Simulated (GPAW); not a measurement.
# Disilanedithiol between two Au chains: one junction, four ways to compute it

The conductance of disilanedithiol between two Au chains at zero bias, for electrons of each energy, on one geometry (GPAW), by PBE and DZP basis; PBE and SZP basis; PBE and SZ basis; revPBE and DZP basis. SZ, SZP and DZP are atomic-orbital bases of growing size. The atoms stand where they were built, without relaxation. Spin–orbit coupling is left out. Both spins are treated alike.

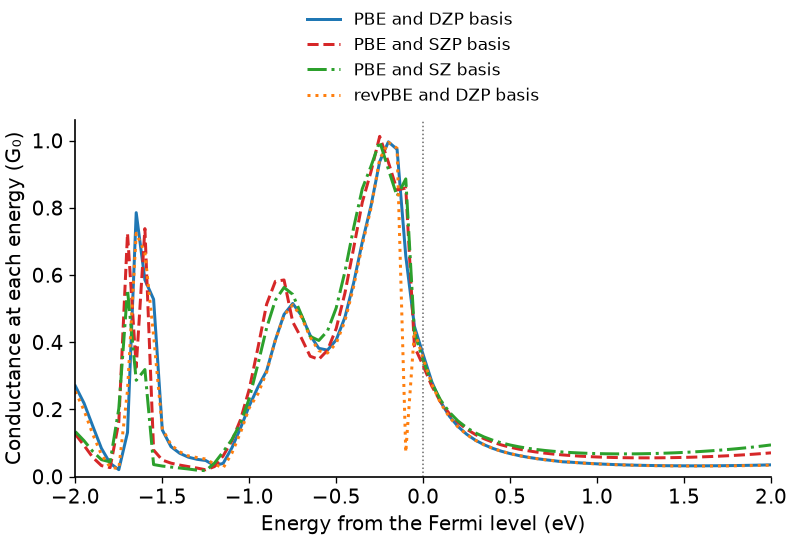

| run | conductance at the Fermi level (G₀ = 2e²/h) |
| --- | --- |
| PBE and DZP basis | 0.363 |
| PBE and SZP basis | 0.330 |
| PBE and SZ basis | 0.346 |
| revPBE and DZP basis | 0.351 |

At the Fermi level the conductances lie within 10 % of each other. The largest difference from the first one anywhere in the window is 0.59 G₀. Peaks and dips narrower than the step between energies can be missed or misdrawn.

Measured cost of this study's runs, whether or not they are used above (GPAW, transmission, SiH2Au5S, 18 atoms, k-mesh 1×1×3, transverse mesh 1×1), all on 2 threads of Arm Neoverse V1, shared host:

| level | basis | wall time |
| --- | --- | --- |
| PBE, LCAO | dzp | 68 s |
| PBE, LCAO | szp(dzp) | 56 s |
| PBE, LCAO | sz(dzp) | 49 s |
| revPBE, LCAO | dzp | 66 s |
